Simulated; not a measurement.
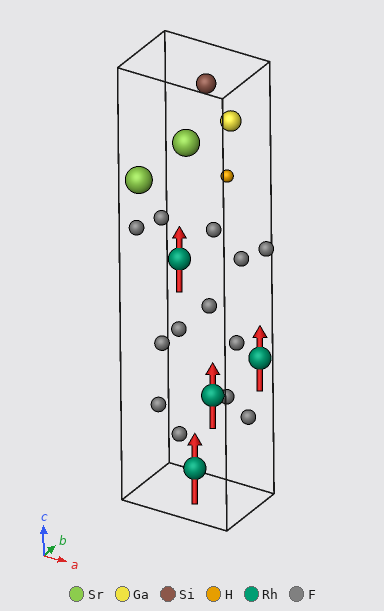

View slightly off an axis, drawn as a spheres-only model. Lines trace the edges of the cell (the run's own, in a reduced setting). Arrows are the site magnetic moments above 0.25 μB (those induced on non-metal atoms are left out); longer means larger, and red and blue are up and down (without spin-orbit coupling the axis itself is arbitrary).

This is the lowest state found for SrGaSiHRh3F9. Setup: DFT, PAW plane waves, PBE; plane waves up to 420 eV, k-points about 0.32 Å⁻¹ apart, Methfessel-Paxton smearing of 0.016 eV, collinear spins.

**Which kind of magnetic order is this?**

Ferromagnetic (within this cell). Site moments: 3 Rh +0.3 to +0.5 μB. The net spin moment of the whole cell is 2.0 μB, including what lies between the atoms and on sites without an arrow.

Provenance: a stack of two materials, with the atoms shaken; not relaxed. It was the input of a calculation with the program.

At this level of theory the cell isn't at rest (forces up to 39.5 eV/Å), so its distances can differ from those at equilibrium, the more so the softer the solid, and its magnetic state may change on relaxation.

The run behind this (16 atoms in its input) took 7.4 min of wall time on 2 threads (processor not recorded). The program was a development build.
